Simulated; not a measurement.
```xyz
4
charge 0, multiplicity 1
C    -0.1068    0.2505   -0.1323
S     1.2017    0.5059    0.7887
H     2.2528   -0.2820    0.3626
H     0.0727   -0.4926   -0.9197
```

Work out the structure from the coordinates.

It has 4 atoms: 1 carbon, 2 hydrogen and 1 sulfur (CH2S). This geometry has Cs symmetry. All atoms lie on one plane. Coordination: 1 C bent; 1 S bent.

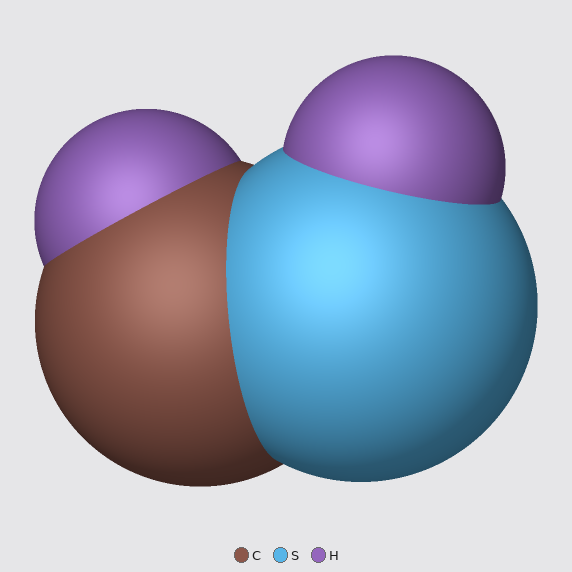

(Drawn from a calculation with the program.)

Time and hardware: the r2SCAN-D4/def2-TZVPP run behind this (4 atoms in its input) needed 1.1 s of wall time on 2 threads of Arm Neoverse V2. The host was shared, and the program was a development build.
